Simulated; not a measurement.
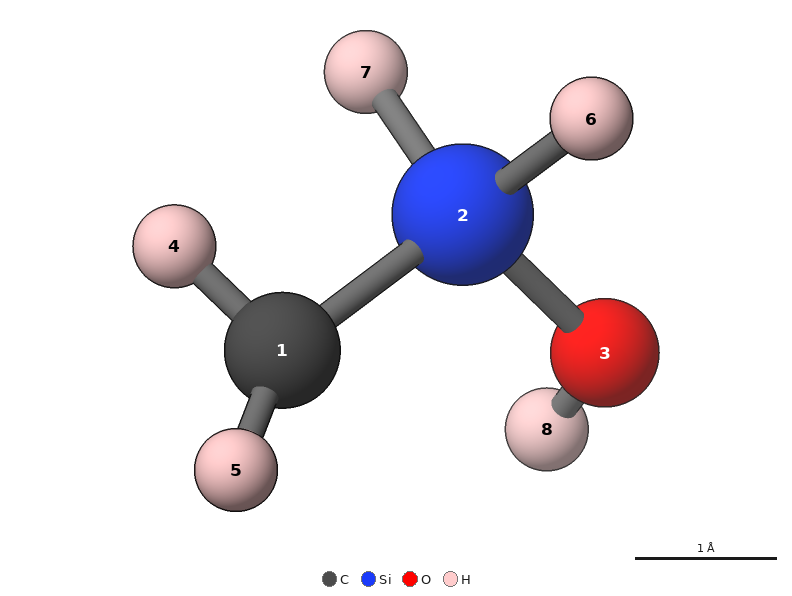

Source: calculation with the program.

Numbered structure. The species is neutral and a spin doublet. Geometry: moved along internal coordinates away from the minimum.

> Describe the coordination of atom 3.

O3 has 2 neighbours (Si2 at 1.69, H8 at 0.96 Å); the arrangement is bent.

> How are the neighbours of atom 2 arranged?

Si2 has 4 neighbours (C1 at 1.84, O3 at 1.69, H6 at 1.48, H7 at 1.49 Å); the arrangement is tetrahedral.

Cost: the PBE-D4/def2-TZVPP run behind this (8 atoms in its input) took 2.6 s (wall time) on 4 threads (processor not recorded). The program was a development build.
